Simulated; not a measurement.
# NbC/WS₂/NbN, plane by plane

A film of WS₂ between NbC and NbN, with empty space beyond the electrodes. The picture shows the structure after relaxing the atoms with PBE with D3(BJ) dispersion.

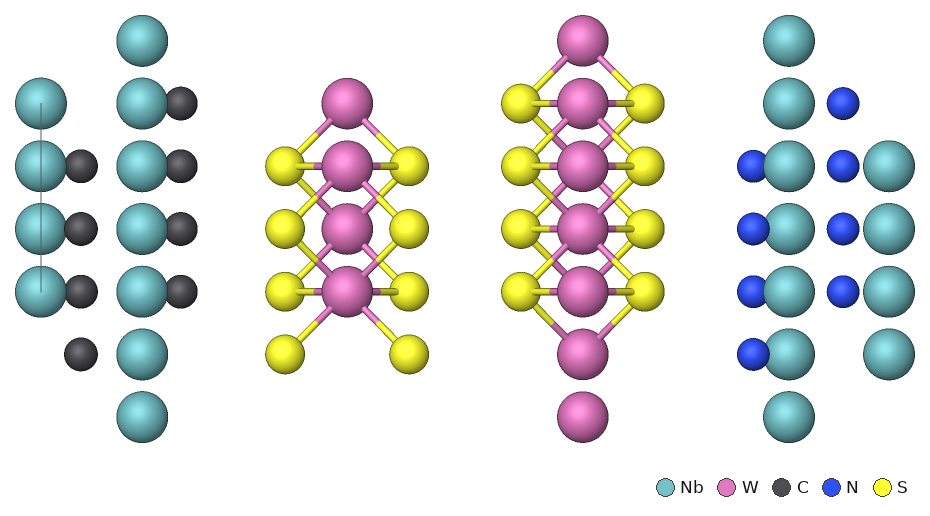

Left to right the picture shows four planes of NbC, six planes that each hold W or S, and four planes of NbN. From its first to its last plane the WS₂ film measures 9.09 Å. Next to it the electrodes' nearest planes stand 2.64 Å away on the left and 2.74 Å on the right. To share one net in the plane, the materials are stretched (+) or compressed (−) along the interface: NbC by −0.4 % and NbN by +1.4 %.

| plane | atoms | distance to the next (Å) |
| --- | --- | --- |
| 1 | 1 Nb | 1.01 |
| 2 | 1 C | 1.55 |
| 3 | 1 Nb | 0.97 |
| 4 | 1 C | 2.64 |
| 5 | 1 S | 1.57 |
| 6 | 1 W | 1.56 |
| 7 | 1 S | 2.83 |
| 8 | 1 S | 1.56 |
| 9 | 1 W | 1.57 |
| 10 | 1 S | 2.74 |
| 11 | 1 N | 0.90 |
| 12 | 1 Nb | 1.37 |
| 13 | 1 N | 1.16 |
| 14 | 1 Nb |  |

Run time: 55 s on 4 threads of Arm Neoverse V1, shared host (relaxation of atoms, PBE+D3(BJ), Nb2WCS2N, 14 atoms, k-mesh 8×8×1, cutoff 420 eV).
